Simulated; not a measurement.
# TiGe2As4 bilayer (AB) in a perpendicular field

Aim: how the TiGe2As4 bilayer (AB) screens a field along its normal, and what the field does to its bands. A positive field points along +c.

Program: an electronic-structure code. Level of theory: plane-wave DFT, PBE-D4, built-in PAW. Results are calculated unless marked as measured.

### 1. Starting point

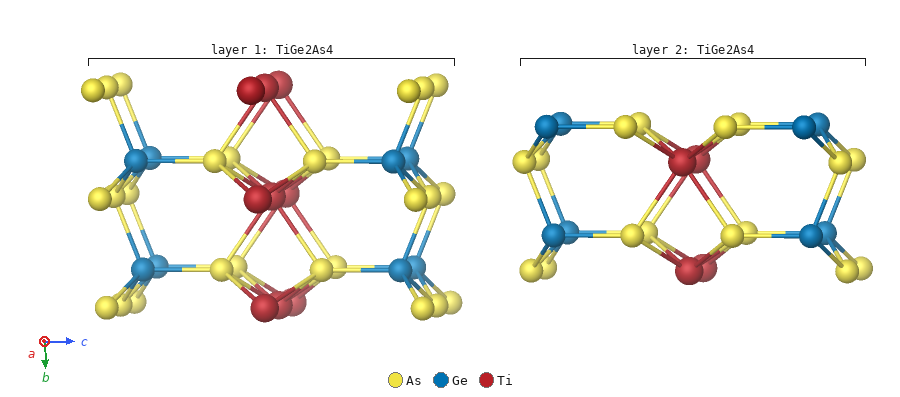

The starting structure, seen from the side, with the c axis across the page (arsenic yellow, germanium blue, titanium red). 2×2×1 cells are drawn. Bonds to atoms that aren't drawn are left out. Some periodic images of atoms are drawn too.

The cell holds 14 atoms: 8 As, 4 Ge and 2 Ti. Cell: a = 3.730 Å, b = 3.730 Å, c = 74.230 Å, α = 90.0°, β = 90.0°, γ = 120.0°. Regions: layer 1: TiGe2As4, 7 atoms (4 As, 2 Ge and 1 Ti); layer 2: TiGe2As4, 7 atoms (4 As, 2 Ge and 1 Ti). Vacuum lies along c.

### 2. Relaxation

The starting cell is a guess, so the in-plane lattice and the atoms are relaxed first, with the slab cut off from its images along the normal.

input.yaml reads:

```yaml
crystal:
  lattice:
    - [3.73, 0.0, 0.0]
    - [-1.865, 3.2302747561, 0.0]
    - [0.0, 0.0, 74.2304237659]
  atoms:
    - { symbol: As, position: [0.0, 0.0, 0.354302167] }
    - { symbol: Ge, position: [0.3333333333, 0.6666666667, 0.3659281097] }
    - { symbol: As, position: [0.3333333333, 0.6666666667, 0.3971821412] }
    - { symbol: Ti, position: [0.0, 0.0, 0.4170474096] }
    - { symbol: As, position: [0.3333333333, 0.6666666667, 0.436912678] }
    - { symbol: Ge, position: [0.3333333333, 0.6666666667, 0.4681667094] }
    - { symbol: As, position: [0.0, 0.0, 0.4797926521] }
    - { symbol: As, position: [0.3333333333, 0.6666666667, 0.5202073479] }
    - { symbol: Ge, position: [0.6666666667, 0.3333333333, 0.5318332906] }
    - { symbol: As, position: [0.6666666667, 0.3333333333, 0.563087322] }
    - { symbol: Ti, position: [0.3333333333, 0.6666666667, 0.5829525904] }
    - { symbol: As, position: [0.6666666667, 0.3333333333, 0.6028178588] }
    - { symbol: Ge, position: [0.6666666667, 0.3333333333, 0.6340718903] }
    - { symbol: As, position: [0.3333333333, 0.6666666667, 0.645697833] }
  periodic: [true, true, false]
kpoints:
  mp_grid: { grid: [12, 12, 1] }
hamiltonian:
  xc: pbe
  dispersion: d4
scf:
  occupations: { method: fermi_dirac, width: 0.05 }
  convergence: { dr2_threshold: 1.0e-09 }
relax:
  f_tol: 0.004
  max_steps: 90
  cell: {}
output:
  write_potential: true
  write_density: true
  volumetric_format: npy
```

Started as:

```sh
$ dft run input.yaml --threads 4 --pin off --max-ram 12288MiB --backend cpu --events-out ev --progress --plain --runs-dir out
```

Numbers of over 12 decimals in the logs are rounded to 6 here.

The log of the run:

```text
Warning: relax.cell: scf.convergence.dr2_threshold = 1e-9 eV is looser than the 1.39932313632e-10 eV advised for a relaxation that steers and ends on the stress (1e-10 eV for each atom of the cell: 14, times the square of relax.cell.stress_2d_tol = 0.05 N/m over 31.6 Å (the atoms' height at the walk's start and 5 Å past either face), 1.581e-2 GPa, over a crystal's default 0.05). What an SCF threshold leaves in a stress goes as its square root, and in the free energy as the threshold itself, and one threshold admits the most on a small cell: [figures from the program's tests cut] Set scf.convergence.dr2_threshold to 1.39932313632e-10 eV or tighter. [rest of the remark cut]
Engine: dft, aarch64-unknown-linux-gnu
Pseudopotentials: kind: paw
Pseudopotential: As, paw, valence charge 15, recommended cutoff 420 eV (normal), As.paw
Pseudopotential: Ge, paw, valence charge 14, recommended cutoff 420 eV (normal), Ge.paw
Pseudopotential: Ti, paw, valence charge 12, recommended cutoff 420 eV (normal), Ti.paw
Functional definition: PBE
  parameter kappa = 0.804
  parameter beta = 0.066725
  exchange = pbe_x(kappa = kappa, mu = beta*pi^2/3)
  correlation = pbe_c(beta = beta)
Crystal: 14 atoms, lattice volume = 894.397 Å³
Basis set: ecut = 420 eV, 17601 PW (Γ), exchange–correlation on 50×50×1000 points (8 copies of the dense FFT grid, shifted against one another)
Bands: 120, of which v1, the nominal top of the filled ones, is band 100 counted from 1 (99 counted from 0)
Symmetry: 6 space group operations
Space group: P3m1 (ITA 156), of the structure as read, at distance tolerance 9.6e-5 Å
k-points: 19 of 144 (time reversal used)
Non-local potential: As, projectors of the file, l = 0: 2, l = 1: 2, l = 2: 3, l = 3: 1
Non-local potential: Ge, projectors of the file, l = 0: 2, l = 1: 2, l = 2: 3, l = 3: 1
Non-local potential: Ti, projectors of the file, l = 0: 3, l = 1: 2, l = 2: 3, l = 3: 1
PAW form: soft (Blöchl's): semilocal exchange-correlation on the pseudo side does not see the compensation charge
PAW one-centre angular grid: As, 590 points (default); XC on 64 Gauss nodes
PAW one-centre angular grid: Ge, 590 points (default); XC on 64 Gauss nodes
PAW one-centre angular grid: Ti, 590 points (default); XC on 64 Gauss nodes
Initial density: superposition of atomic densities (neutral atoms: chi_scale 0, normalization atom), corrected by the library's trained network
Initial wavefunctions: pseudopotential atomic-orbital guess
Functional: x = pbe(κ = 0.804, μ = 0.219515), c = pbe(β = 0.066725)
SCF iter   1: F=—  HF=-61033.586683 eV  |F-HF|=—  |Δ(HF+E_count)|=         —  Δρ=4.29e-3  dr2=5.25e-1  ethr=1.77e-3  ⟨swp⟩=9.4  Hψ=10430  notcnv=0  defer=103
preconditioner: auto → LDOS  [metal: Δε(μ)=0.035 eV  Ē_g=8.147 eV  σ=0.050 eV  W_gap=0.17  n_scr=176 (ndim 8)  ℏωp=9.9 eV  f_vac=0.662  D(μ)=2.79/eV (n_scr^D=16)  β→1.0]
SCF iter   2: F=—  HF=-61033.575723 eV  |F-HF|=—  |Δ(HF+E_count)|=   1.10e-2  Δρ=3.11e-3  dr2=3.50e-1  ethr=2.62e-4  ⟨swp⟩=3.1  Hψ=3520  notcnv=0  defer=210
SCF iter   3: F=—  HF=-61033.550596 eV  |F-HF|=—  |Δ(HF+E_count)|=   2.51e-2  Δρ=7.98e-4  dr2=1.50e-2  ethr=1.75e-4  ⟨swp⟩=3.0  Hψ=2855  notcnv=0  defer=210
SCF iter   4: F=—  HF=-61033.548673 eV  |F-HF|=—  |Δ(HF+E_count)|=   1.92e-3  Δρ=1.88e-4  dr2=7.67e-4  ethr=7.50e-6  ⟨swp⟩=3.1  Hψ=3120  notcnv=0  defer=210
SCF iter   5: F=—  HF=-61033.548683 eV  |F-HF|=—  |Δ(HF+E_count)|=   9.64e-6  Δρ=4.70e-5  dr2=4.16e-5  ethr=3.83e-7  ⟨swp⟩=3.1  Hψ=3340  notcnv=0  defer=210
SCF iter   6: F=—  HF=-61033.548732 eV  |F-HF|=—  |Δ(HF+E_count)|=   4.94e-5  Δρ=1.47e-5  dr2=2.78e-6  ethr=2.08e-8  ⟨swp⟩=3.2  Hψ=4088  notcnv=0  defer=210
SCF iter   7: F=—  HF=-61033.548664 eV  |F-HF|=—  |Δ(HF+E_count)|=   6.88e-5  Δρ=6.11e-6  dr2=5.06e-7  ethr=1.39e-9  ⟨swp⟩=3.2  Hψ=4399  notcnv=0  defer=210
SCF iter   8: F=—  HF=-61033.548664 eV  |F-HF|=—  |Δ(HF+E_count)|=   4.87e-7  Δρ=2.79e-6  dr2=1.04e-7  ethr=2.53e-10  ⟨swp⟩=3.0  Hψ=3633  notcnv=0  defer=210
SCF iter   9: F=—  HF=-61033.548664 eV  |F-HF|=—  |Δ(HF+E_count)|=   1.04e-7  Δρ=9.50e-7  dr2=9.72e-9  ethr=5.22e-11  ⟨swp⟩=3.1  Hψ=3230  notcnv=0  defer=210
SCF iter  10: F=-61033.548664 eV  HF=-61033.548664 eV  |F-HF|=6.48e-9  |Δ(HF+E_count)|=   2.25e-8  Δρ=2.92e-7  dr2=9.19e-10  ethr=1.00e-12  ⟨swp⟩=9.1  Hψ=17627  notcnv=0
SCF 1 converged in 10 iterations: F = -61033.548664 eV  dr2 = 9.19e-10
  greatest PAW one-centre occupation: 0.999 electrons in one spin orbital (limit 2), on the As atom at site 7 (counted from 0), in its partial waves of l = 2
relax step   1: F+E_penalty+E_count = -61033.54866424 eV  Δ(F+E_penalty+E_count) = +0.000e0 eV  max|allowed force component| = 2.823e0 eV/Å  Δτ_max = 0.0000 Å  P = +13.931 N/m  Ω = 894.397 Å³  fix = [c, alpha, beta]  reactions: c +0.000 N/m  (10 SCF iters, accepted)
Crystal: 14 atoms, lattice volume = 895.406 Å³
Initial density: handed on by an earlier stage of this run
Initial wavefunctions: those handed on with the density
iter 1 solved again at ethr=2.22e-4 eV; its pass at ethr=3.10e-3 eV (dr2=4.44e-1 eV) is discarded
SCF iter   1: F=—  HF=-61035.369246 eV  |F-HF|=—  |Δ(HF+E_count)|=         —  Δρ=6.14e-3  dr2=4.49e-1  ethr=2.22e-4  ⟨swp⟩=5.6  Hψ=10841  notcnv=0
preconditioner: auto → LDOS  [metal: Δε(μ)=0.035 eV  Ē_g=7.983 eV  σ=0.050 eV  W_gap=0.17  n_scr=176 (ndim 8)  ℏωp=9.9 eV  f_vac=0.657  D(μ)=2.80/eV (n_scr^D=16)  β→1.0]
SCF iter   2: F=—  HF=-61035.362024 eV  |F-HF|=—  |Δ(HF+E_count)|=   7.22e-3  Δρ=4.93e-3  dr2=4.53e-1  ethr=2.22e-4  ⟨swp⟩=6.7  Hψ=5933  notcnv=0  defer=5
SCF iter   3: F=—  HF=-61035.271182 eV  |F-HF|=—  |Δ(HF+E_count)|=   9.08e-2  Δρ=1.33e-3  dr2=3.17e-2  ethr=2.22e-4  ⟨swp⟩=3.7  Hψ=3985  notcnv=0  defer=203
SCF iter   4: F=—  HF=-61035.266647 eV  |F-HF|=—  |Δ(HF+E_count)|=   4.53e-3  Δρ=1.83e-4  dr2=2.82e-4  ethr=1.58e-5  ⟨swp⟩=2.9  Hψ=3219  notcnv=0  defer=203
SCF iter   5: F=—  HF=-61035.266572 eV  |F-HF|=—  |Δ(HF+E_count)|=   7.47e-5  Δρ=7.73e-5  dr2=1.07e-4  ethr=1.41e-7  ⟨swp⟩=3.9  Hψ=5150  notcnv=0  defer=203
SCF iter   6: F=—  HF=-61035.266572 eV  |F-HF|=—  |Δ(HF+E_count)|=   2.82e-7  Δρ=2.18e-5  dr2=7.41e-6  ethr=5.34e-8  ⟨swp⟩=2.8  Hψ=3441  notcnv=0  defer=203
SCF iter   7: F=—  HF=-61035.266529 eV  |F-HF|=—  |Δ(HF+E_count)|=   4.25e-5  Δρ=7.30e-6  dr2=1.10e-6  ethr=3.71e-9  ⟨swp⟩=3.1  Hψ=4159  notcnv=0  defer=203
SCF iter   8: F=—  HF=-61035.266530 eV  |F-HF|=—  |Δ(HF+E_count)|=   9.75e-7  Δρ=3.08e-6  dr2=9.25e-8  ethr=5.52e-10  ⟨swp⟩=3.1  Hψ=3705  notcnv=0  defer=203
[...]
relax step   6: F+E_penalty+E_count = -61035.51035022 eV  Δ(F+E_penalty+E_count) = -6.256e-4 eV  max|allowed force component| = 6.149e-3 eV/Å  Δτ_max = 0.0076 Å  P = -0.015 N/m  Ω = 902.212 Å³  energy of the carried Pulay correction = -4.325e-4 eV  fix = [c, alpha, beta]  reactions: c -0.000 N/m  (8 SCF iters, accepted)
[...]
relax step   7: F+E_penalty+E_count = -61035.51039103 eV  Δ(F+E_penalty+E_count) = -4.081e-5 eV  max|allowed force component| = 3.135e-3 eV/Å  Δτ_max = 0.0050 Å  P = -0.004 N/m  Ω = 902.024 Å³  energy of the carried Pulay correction = -4.222e-4 eV  fix = [c, alpha, beta]  reactions: c -0.000 N/m  (7 SCF iters, accepted)
Basis set: ecut = 420 eV, 17709 PW (Γ), exchange–correlation on 54×54×1000 points (8 copies of the dense FFT grid, shifted against one another)
Initial wavefunctions: pseudopotential atomic-orbital guess (no wavefunctions were taken with the density)
iter 1 solved again at ethr=3.22e-7 eV; its pass at ethr=3.10e-3 eV (dr2=6.44e-4 eV) is discarded
SCF iter   1: F=—  HF=-61035.497070 eV  |F-HF|=—  |Δ(HF+E_count)|=         —  Δρ=1.79e-4  dr2=6.71e-6  ethr=3.22e-7  ⟨swp⟩=5.2  Hψ=18672  notcnv=0
preconditioner: auto → LDOS  [metal: Δε(μ)=0.054 eV  Ē_g=7.763 eV  σ=0.050 eV  W_gap=0.25  n_scr=176 (ndim 8)  ℏωp=9.9 eV  f_vac=0.647  D(μ)=2.59/eV (n_scr^D=16)  β→1.0]
SCF iter   2: F=—  HF=-61035.510774 eV  |F-HF|=—  |Δ(HF+E_count)|=   1.37e-2  Δρ=4.19e-6  dr2=2.20e-6  ethr=3.36e-9  ⟨swp⟩=4.7  Hψ=5232  notcnv=0
SCF iter   3: F=—  HF=-61035.510753 eV  |F-HF|=—  |Δ(HF+E_count)|=   2.12e-5  Δρ=5.53e-6  dr2=1.71e-6  ethr=1.10e-9  ⟨swp⟩=2.9  Hψ=3818  notcnv=0
SCF iter   4: F=—  HF=-61035.510769 eV  |F-HF|=—  |Δ(HF+E_count)|=   1.69e-5  Δρ=1.31e-6  dr2=8.38e-8  ethr=8.57e-10  ⟨swp⟩=2.7  Hψ=2926  notcnv=0
SCF iter   5: F=—  HF=-61035.510772 eV  |F-HF|=—  |Δ(HF+E_count)|=   2.77e-6  Δρ=5.73e-7  dr2=1.46e-8  ethr=4.19e-11  ⟨swp⟩=2.9  Hψ=4483  notcnv=0
SCF iter   6: F=-61035.510773 eV  HF=-61035.510773 eV  |F-HF|=7.40e-8  |Δ(HF+E_count)|=   9.26e-7  Δρ=1.28e-7  dr2=7.83e-10  ethr=1.00e-12  ⟨swp⟩=13.3  Hψ=18574  notcnv=0
SCF 8 converged in 6 iterations: F = -61035.510773 eV  dr2 = 7.83e-10
relax step   8: F+E_penalty+E_count = -61035.51077321 eV  Δ(F+E_penalty+E_count) = -3.822e-4 eV  max|allowed force component| = 3.128e-3 eV/Å  Δτ_max = 0.0000 Å  P = -0.007 N/m  Ω = 902.024 Å³  fix = [c, alpha, beta]  reactions: c -0.000 N/m  stress off target by 6.95e-3 N/m on what of the cell is left free  SCF on the basis re-selected at this cell (its energy is not comparable with the rows above)  (6 SCF iters)
basis re-selected at this cell: Δ(F+E_penalty+E_count) = -3.822e-4 eV, ΔP = -0.003 N/m vs the last step (what re-selecting the basis moved, of the pressure what is left beyond the Pulay correction that the steps carried, after the strain that the cell walked since its last selection, with what the two solves' SCF thresholds leave and, on support functions, any second-order correction that the steps lacked; it is no measure of the basis error at this ecutwfc). The dense FFT grid was sized anew with the basis: this SCF ran on 27×27×500 points, the steps before it on 25×25×500, so part of this shift can come from that change (see relax.cell in the input reference). [rest of the remark cut]
WARN: The output density's exchange-correlation potential varies sharply where the density is thin. Do not read a vacuum level from v_tot or v_xc, or from such a field of the output density. On a cell that repeats whose density bears no net charge and no dipole along the vacuum's axis use v_es (v_loc + v_h of the components); under efield.dipole_correction with no amplitude use v_es + v_field, which holds any externa [...]
SCF converged after 6 iterations
Free energy (F): -61035.510773 eV
Harris-Foulkes:  -61035.510773 eV  (|F-HF|=7.40e-8)
Internal energy: -61035.488712 eV  (E = F + TS)
E sigma→0 (E₀):  -61035.499743 eV
Entropy (-TS):   -0.022061 eV (-1.576 meV/atom)
Fermi energy:    -5.044430 eV
--- Per-component energies (eV) ---
  E_band       = -5738.519602
  E_kinetic    = 1815.033417
  E_local      = -3041041.042058  (includes V_loc(G=0)·N_el)
  E_nonlocal   = -3674.765273
  E_hartree    = 1519016.470676
  E_xc         = -1131.723514
  E_vxc        = -1137.152988  (∫ρ·V_xc dr)
  E_paw        = -24854.453602  (= ΣΔE_a)
  E_vpaw       = 266.443337  (= ΣTr[D̂ρ^β])
  E_aug_tail   = 0.001487  (compensation charges beyond the density's cutoff)
  E_ewald      = 1488839.672069
  E_disp       = -4.681913  (pairwise vdW)
  E_smearing   = -0.022061  (= −TS)
  E_closure    = -0.000000  (closes the sum)
  Σ components = -61035.510773   (vs F -61035.510773, Δ=0.00e0)
--- Forces (eV/Å), atoms counted from 1 ---
  atom   1  As     0.00000000    -0.00000000     0.00008620
  atom   2  Ge    -0.00000000    -0.00000000     0.00093465
  atom   3  As    -0.00000000    -0.00000000    -0.00278577
  atom   4  Ti     0.00000000    -0.00000000     0.00138919
  atom   5  As    -0.00000000    -0.00000000     0.00049438
  atom   6  Ge    -0.00000000    -0.00000000    -0.00140469
  atom   7  As     0.00000000    -0.00000000    -0.00059665
  atom   8  As     0.00000000    -0.00000000     0.00151084
  atom   9  Ge     0.00000000    -0.00000000     0.00068319
  atom  10  As     0.00000000    -0.00000000    -0.00075454
  atom  11  Ti     0.00000000    -0.00000000    -0.00148092
  atom  12  As    -0.00000000    -0.00000000     0.00312809
  atom  13  Ge    -0.00000000    -0.00000000    -0.00122888
  atom  14  As     0.00000000    -0.00000000     0.00002376
  max |Σ_I F_I| component: 1.14e-6 eV/Å
--- 2D stress c σ (N/m, compression-positive) ---
       -0.006950       0.000000      -0.000000
       -0.000000      -0.006950       0.000000
       -0.000000       0.000000      -0.000000
  P = ½ c Tr σ = -0.0069 N/m
--- Band table (eV; the first three rows and the last of 19) ---
  k-point 0: bands = [... 96 lower, -5.0433, -5.0433, -5.0133, -5.0133, -4.4778, -4.0007, -3.4550, -3.2979, ... 16 higher]
  k-point 1: bands = [... 96 lower, -5.1742, -5.1482, -5.1166, -5.0989, -4.2964, -4.0153, -2.9372, -2.8187, ... 16 higher]
  k-point 2: bands = [... 96 lower, -5.5330, -5.3973, -5.3658, -5.2322, -4.3484, -4.2834, -3.0968, -2.9596, ... 16 higher]
  k-point 18: bands = [... 96 lower, -6.5442, -6.4872, -5.8063, -5.7910, -4.2167, -4.1888, -3.9172, -3.7521, ... 16 higher]
  the weakly bound empty levels are not read free of the cell's end (no_gap_told)
--- Relaxed structure (7 steps of the walk, 7 accepted, 1 SCFs on fresh bases) ---
  F+E_penalty+E_count = -61035.51077321 eV   max|allowed force component| = 3.128e-3 eV/Å   (the final SCF, on the basis selected at the relaxed cell)
  cell:  # Å, volume = 902.0241 Å³
    - [3.745871, 0.0, 0]
    - [-1.872935, 3.244019, 0]
    - [0, 0, 74.2304237659]
  atoms:
    - { symbol: As, position: [3.8869112503300523e-17, -7.605449672495926e-18, 0.346247] }
    - { symbol: Ge, position: [0.333333, 0.666667, 0.361757] }
    - { symbol: As, position: [0.333333, 0.666667, 0.394547] }
    - { symbol: Ti, position: [4.0967034244269066e-17, -3.409606190558841e-18, 0.413926] }
    - { symbol: As, position: [0.333333, 0.666667, 0.433215] }
    - { symbol: Ge, position: [0.333333, 0.666667, 0.465984] }
    - { symbol: As, position: [4.305211960465382e-17, 7.6056453021067475e-19, 0.481575] }
    - { symbol: As, position: [0.333333, 0.666667, 0.518465] }
    - { symbol: Ge, position: [0.666667, 0.333333, 0.533937] }
    - { symbol: As, position: [0.666667, 0.333333, 0.566762] }
    - { symbol: Ti, position: [0.333333, 0.666667, 0.586103] }
    - { symbol: As, position: [0.666667, 0.333333, 0.605465] }
    - { symbol: Ge, position: [0.666667, 0.333333, 0.638250] }
    - { symbol: As, position: [0.333333, 0.666667, 0.653766] }
```

Run time: 9.2 min. Hardware: 4 threads of Arm Neoverse V2, shared host; peak memory 3.3 GiB; 37 min of CPU time.

Relaxation path:

```
step  energy less that of the first step (eV)  largest force component (eV/Å)  volume (Å³)
   1                                   0.0000                          2.8226       894.40
   2                                  -1.7179                          0.5961       895.41
   3                                  -1.9080                          0.2006       897.59
   4                                  -1.9575                          0.2264       905.44
   5                                  -1.9611                          0.0786       903.45
   6                                  -1.9617                          0.0061       902.21
   7                                  -1.9617                          0.0031       902.02
  8*                                  -1.9621                          0.0031       902.02
```

Relaxation steps marked * repeat the geometry before them on a plane-wave basis chosen anew for their cell, so energy and pressure can jump there.

The run keeps the 6 symmetry operations that it works with, so distortions that break them were not tested.

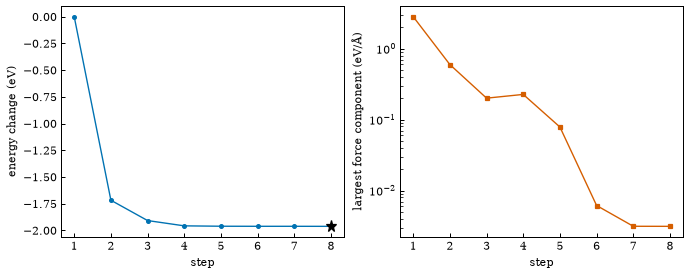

Energy and largest force along the relaxation. Stars mark steps on a basis chosen anew.

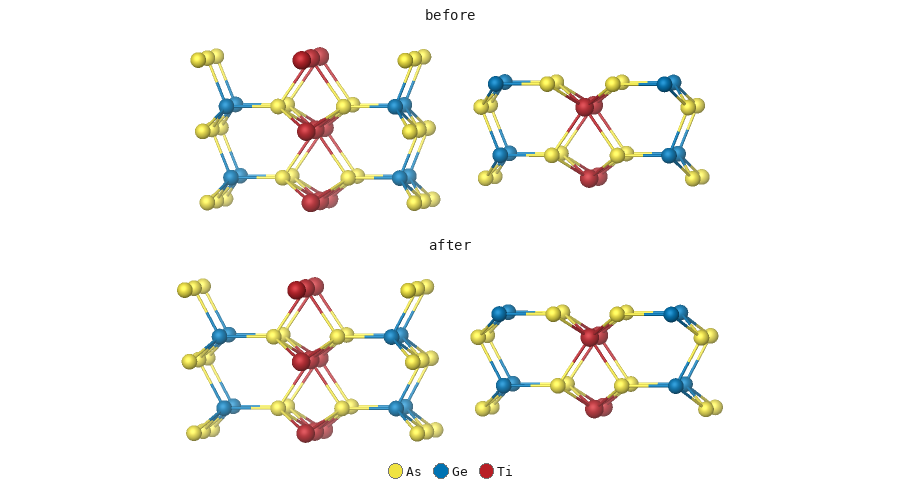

Before and after, at one scale. Bonds to atoms that aren't drawn are left out.

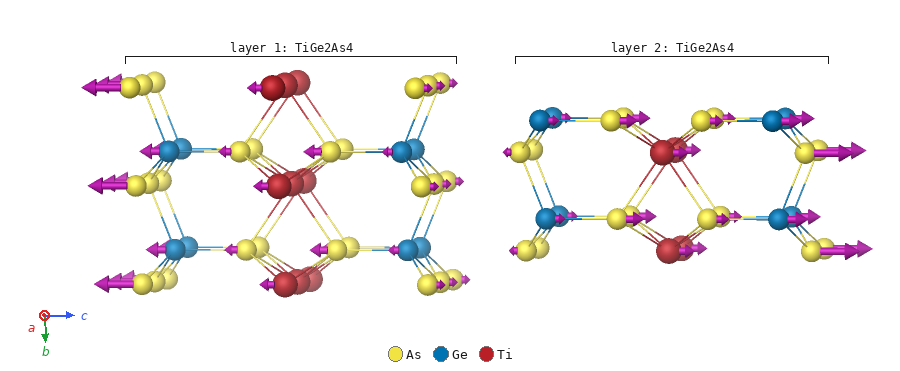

Displacements in the relaxation, exaggerated, measured against the changing cell; the longest in the cell stands for 0.60 Å. Bonds to atoms that aren't drawn are left out. 2×2×1 cells are drawn. Some periodic images of atoms are drawn too.

```
cell as run  before  after  change
      a (Å)   3.730  3.746  +0.4 %
      b (Å)   3.730  3.746  +0.4 %
```

The atoms that moved most (Å, along periodic axes as changes of fractional coordinates times the final cell, across vacuum about the mean position):

```
atom     dx     dy      dz  length
As14  0.000  0.000   0.599   0.599
 As1  0.000  0.000  -0.598   0.598
Ge13  0.000  0.000   0.310   0.310
 Ge2  0.000  0.000  -0.310   0.310
 As5  0.000  0.000  -0.275   0.275
As10  0.000  0.000   0.273   0.273
Ti11  0.000  0.000   0.234   0.234
 Ti4  0.000  0.000  -0.232   0.232
```

Numbers from this step:

- energy at zero smearing: -61035.4997 eV

The lattice constant a goes from 3.730 to 3.746 Å.

(Continued in part 2 of 3.)

[Logs are printed without paths, hosts, clocks, repeated set-up lines and the standing remarks that a program may print on its own settings, such as how far it seeks lower states.]

[Hosts, paths, dates, database ids (printed as entryN), source tags and the programs' standing remarks are cut or masked in the printed files.]

[Maps of the electrostatic potential energy from the program leave out the sawtooth potential of an applied field or a dipole correction, so their vacuum need not be flat; planar profiles and work functions include it.]
